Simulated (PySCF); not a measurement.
# C5H9F: NMR shifts, electronic excitations and K edges in gas and solvents, part 2 of 2

PySCF 2.14.0. Atoms count from 0.

## Step 7: Ultraviolet spectrum: CAM-B3LYP/def2-SVPD in dimethylsulfoxide

Job settings and geometry (Å):

```
{"job": {"kind": "uv", "xc": "CAM-B3LYP", "basis": "def2-SVPD", "solvent": "dimethylsulfoxide", "nstates": 6, "ntriplets": 0}, "charge": 0, "multiplicity": 1}
C      2.031325    -0.632716    -0.831792
C      0.720981    -0.388032    -0.829380
C     -0.068649     0.089327     0.355830
C     -1.083251    -0.961822     0.805251
C     -0.761042     1.408627     0.046523
F     -1.674236     1.243381    -0.969630
H      2.640567    -0.493111     0.067857
H      2.546377    -0.984599    -1.729586
H      0.140485    -0.539839    -1.747844
H      0.633574     0.293592     1.183988
H     -1.826091    -1.140585     0.013595
H     -0.586631    -1.915906     1.032473
H     -1.624009    -0.630215     1.705792
H     -1.300054     1.779172     0.936486
H     -0.027814     2.170786    -0.267125
```

Method: TDDFT CAM-B3LYP/def2-SVPD, vertical, IEF-PCM dimethylsulfoxide (non-equilibrium linear response), core orbitals frozen in the response.

Standard output:

```text
coarse grid: 12096 points
cycle   1  E = -295.3294859928  dE =  5.431e-01  |g| = 4.715e-01  |ddm| = 6.291e+00
cycle   2  E = -295.3285993073  dE =  8.867e-04  |g| = 5.345e-01  |ddm| = 1.181e+00
cycle   3  E = -295.3747839853  dE = -4.618e-02  |g| = 5.132e-02  |ddm| = 4.815e-01
cycle   4  E = -295.3752121181  dE = -4.281e-04  |g| = 2.199e-02  |ddm| = 9.881e-02
cycle   5  E = -295.3753270217  dE = -1.149e-04  |g| = 3.541e-03  |ddm| = 4.361e-02
cycle   6  E = -295.3753301985  dE = -3.177e-06  |g| = 7.523e-04  |ddm| = 8.903e-03
final grid: 115992 points
cycle   7  E = -295.4289565840  dE = -3.070e-05  |g| = 3.971e-03  |ddm| = 9.592e-02
cycle   8  E = -295.4289564289  dE =  1.552e-07  |g| = 4.392e-03  |ddm| = 1.522e-02
cycle   9  E = -295.4289600629  dE = -3.634e-06  |g| = 4.373e-04  |ddm| = 5.191e-03
cycle  10  E = -295.4289600976  dE = -3.471e-08  |g| = 1.423e-04  |ddm| = 7.452e-04
cycle  11  E = -295.4289601026  dE = -4.945e-09  |g| = 1.864e-05  |ddm| = 3.674e-04
cycle  12  E = -295.4289601027  dE = -9.857e-11  |g| = 7.244e-06  |ddm| = 5.617e-05
converged SCF energy = -295.4289601027

Static polarisability (au): isotropic 84.960, principal 75.678 78.272 100.930

Singlet excitations
state   eV       nm        f      main configurations
  1   7.2258    171.6   0.52794   H->L 0.95
  2   7.4606    166.2   0.11681   H->L+1 0.70, H->L+3 0.17, H->L+2 0.10
  3   7.8236    158.5   0.00300   H-1->L 0.76
  4   8.0119    154.8   0.00386   H->L+2 0.53, H->L+3 0.32
  5   8.3011    149.4   0.00807   H->L+3 0.38, H->L+2 0.28, H->L+1 0.23
  6   8.6489    143.4   0.00365   H-3->L 0.35, H-2->L 0.34, H-5->L 0.09
```

Wall time 64 s (1 thread, shared host).

In short: HOMO -8.87 eV, LUMO 1.32 eV; lowest singlet 7.23 eV.

## Step 8: Core excitations: BHandHLYP/aug-pcX-1+pcseg-1

The job, as its differences from that of step 7:

```diff
@@ -1,2 +1,2 @@
-{"job": {"kind": "uv", "xc": "CAM-B3LYP", "basis": "def2-SVPD", "solvent": "dimethylsulfoxide", "nstates": 6, "ntriplets": 0}, "charge": 0, "multiplicity": 1}
+{"job": {"kind": "xas", "xc": "BHandHLYP", "basis": {"default": "aug-pcX-1", "H": "pcseg-1"}}, "charge": 0, "multiplicity": 1}
 C      2.031325    -0.632716    -0.831792
```

With the program's defaults for keys left out, this is: core-valence-separated TDA BHandHLYP/aug-pcX-1 H:pcseg-1, K edges, non-relativistic, gas phase.

Standard output:

```text
coarse grid: 12096 points
cycle   1  E = -295.4769354834  dE =  5.724e-01  |g| = 4.988e-01  |ddm| = 4.359e+00
cycle   2  E = -295.4875399345  dE = -1.060e-02  |g| = 5.163e-01  |ddm| = 8.625e-01
cycle   3  E = -295.5273799069  dE = -3.984e-02  |g| = 5.314e-02  |ddm| = 3.622e-01
cycle   4  E = -295.5277769381  dE = -3.970e-04  |g| = 2.281e-02  |ddm| = 7.517e-02
cycle   5  E = -295.5278949166  dE = -1.180e-04  |g| = 4.212e-03  |ddm| = 2.946e-02
cycle   6  E = -295.5278987879  dE = -3.871e-06  |g| = 1.061e-03  |ddm| = 6.394e-03
final grid: 115992 points
cycle   7  E = -295.5647665039  dE = -7.924e-05  |g| = 3.784e-03  |ddm| = 5.575e-02
cycle   8  E = -295.5647664012  dE =  1.027e-07  |g| = 3.648e-03  |ddm| = 8.413e-03
cycle   9  E = -295.5647691666  dE = -2.765e-06  |g| = 5.130e-04  |ddm| = 4.106e-03
cycle  10  E = -295.5647692085  dE = -4.191e-08  |g| = 2.272e-04  |ddm| = 6.311e-04
cycle  11  E = -295.5647692206  dE = -1.218e-08  |g| = 2.592e-05  |ddm| = 2.140e-04
cycle  12  E = -295.5647692208  dE = -1.405e-10  |g| = 1.297e-05  |ddm| = 3.904e-05
converged SCF energy = -295.5647692208

C K edge
   eV          f      from atoms
  282.611   0.05820   C1
  282.642   0.06414   C0
  285.455   0.01027   C3
  285.640   0.00925   C0
  285.930   0.02248   C2
  286.052   0.02042   C3
  286.059   0.00282   C2
  286.071   0.02040   C0
  286.147   0.01168   C3
  286.174   0.02387   C1
  286.359   0.02183   C3
  286.709   0.00058   C1
  286.892   0.05439   C4
  286.940   0.00529   C0
  286.954   0.00711   C3
  287.042   0.00018   C0
  287.124   0.00331   C2
  287.199   0.00021   C1
  287.320   0.00689   C3
  287.338   0.00118   C1
  287.399   0.00082   C2
  287.439   0.00746   C3
  287.490   0.00631   C3
  287.516   0.00269   C2

F K edge
   eV          f      from atoms
  685.398   0.02387   F5
  686.518   0.00834   F5
  687.082   0.00084   F5
  687.214   0.00566   F5
  687.346   0.00257   F5
  687.483   0.00241   F5
  688.080   0.00034   F5
  688.114   0.00258   F5
```

It took 60 s on 1 thread, shared host.

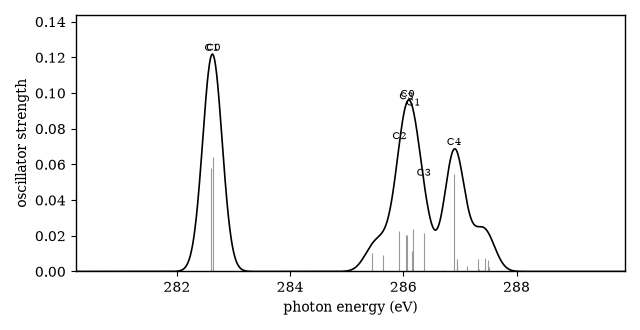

The C K edge. Lines are broadened to a width of 0.40 eV (Gaussian).

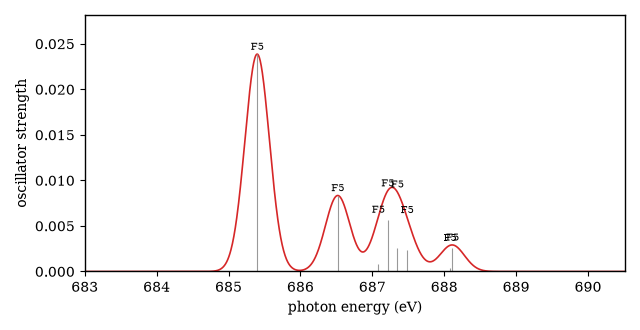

The F K edge. Lines are broadened to a width of 0.40 eV (Gaussian).

## Step 9: Side by side: NMR shifts

Shifts (ppm) of some atoms, chosen among heavy atoms and hydrogens apart, with basis size and wall time:

| run | C1 | C0 | C4 | C3 | H13 | H9 | F5 | functions | time |
| --- | --- | --- | --- | --- | --- | --- | --- | --- | --- |
| PBE0/pcSseg-1 in chloroform | 152.6 | 122.4 | 90.3 | 19.4 | 4.53 | 1.93 | -259.5 | 147 | 39 s |
| PBE0/pcSseg-1 in dimethylsulfoxide | 153.2 | 122.8 | 90.9 | 19.6 | 4.60 | 2.03 | -260.8 | 147 | 34 s |

The continuum's effect on the ground state:

| solvent | ε | polarisation energy (Eh) | μ (D) |
| --- | --- | --- | --- |
| chloroform | 4.71 | -0.0039 | 1.97 |
| dimethylsulfoxide | 46.83 | -0.0056 | 2.13 |

## Step 10: Comparing the runs: electronic excitations

Excitations and ground-state properties, with basis size and wall time:

| run | lowest singlet (eV) | brightest (eV) | f | gap (eV) | α (Å³) | μ (D) | functions | time |
| --- | --- | --- | --- | --- | --- | --- | --- | --- |
| CAM-B3LYP/def2-SVPD | 7.40 | 7.45 | 0.305 | 10.19 | 9.44 | 1.72 | 195 | 84 s |
| CAM-B3LYP/def2-SVPD in chloroform | 7.24 | 7.24 | 0.524 | 10.19 | 11.55 | 2.10 | 195 | 58 s |
| CAM-B3LYP/def2-SVPD in dimethylsulfoxide | 7.23 | 7.23 | 0.528 | 10.19 | 12.59 | 2.29 | 195 | 64 s |

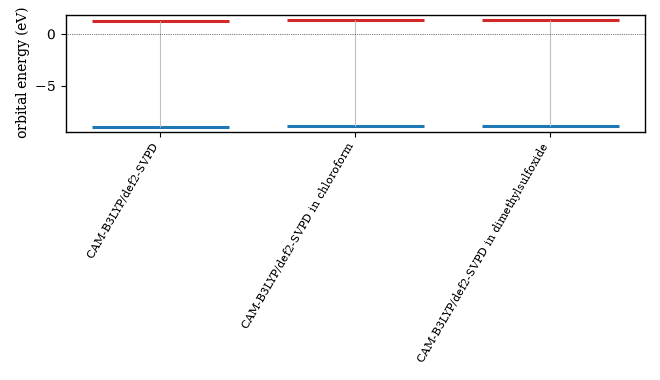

HOMO (blue) and LUMO (red) run by run.

The continuum's effect on the ground state:

| solvent | ε | polarisation energy (Eh) | μ (D) |
| --- | --- | --- | --- |
| chloroform | 4.71 | -0.0041 | 2.10 |
| dimethylsulfoxide | 46.83 | -0.0060 | 2.29 |

## Step 11: What came out

This closing draws on all 2 parts.

```
                                                                          quantity                                                  value
                                                                       point group                                                     C1
                                              rotational constants (main isotopes)                                   5.09, 2.45, 1.98 GHz
                                13C shifts against TMS (PBE0/pcSseg-1, chloroform)                     152.6, 122.4, 90.3, 45.1, 19.4 ppm
1H shifts against TMS (PBE0/pcSseg-1, chloroform, means over atoms taken as alike)           6.39, 5.43, 5.39, 4.53, 4.49, 1.93, 1.19 ppm
                              19F shifts against CFCl3 (PBE0/pcSseg-1, chloroform)                                             -259.5 ppm
                                              lowest singlet (CAM-B3LYP/def2-SVPD)                            7.40 eV (168 nm), f = 0.193
                                          brightest single state of those computed                            state 2, 7.45 eV, f = 0.305
                                             surface potential, least and greatest                                     -1.06 V and 0.89 V
                                                                          C K edge  first line 282.61 eV, strongest 282.64 eV (f = 0.064)
                                                                          F K edge  first line 685.40 eV, strongest 685.40 eV (f = 0.024)
                                                          range of the shift of F5                                   -260.8 to -259.5 ppm
                                                       range of the lowest singlet                                        7.23 to 7.40 eV
```

**Reading.** The most deshielded carbon is C1 (alkene CH), at 152.6 ppm: as expected for a trigonal carbon in a double bond. The most deshielded hydrogen is H8 (hydrogen on an alkene CH), at 6.39 ppm: attached to an sp2 carbon and in the plane of the double bond. At PBE0/pcSseg-1: The widest tensor belongs to C1: span 254 ppm, with a paramagnetic part of -224 ppm. The first singlet state (HOMO→LUMO 0.53, HOMO→LUMO+1 0.28) lies at 7.40 eV and is bright; of the 6 states computed, the strongest absorption comes from state 2 at 7.45 eV. At the C edge the strongest single line lifts a 1s electron of C0 into several orbitals, led by LUMO+2 (weight 0.64), 0.0 eV above the first line. Absolute edge energies from this method are off by several eV; spacings are better. The lowest singlet runs from 7.23 eV (CAM-B3LYP/def2-SVPD in dimethylsulfoxide) to 7.40 eV (CAM-B3LYP/def2-SVPD), while the orbital gap is 10.19 eV. The lowest state need not be the same one in every run.
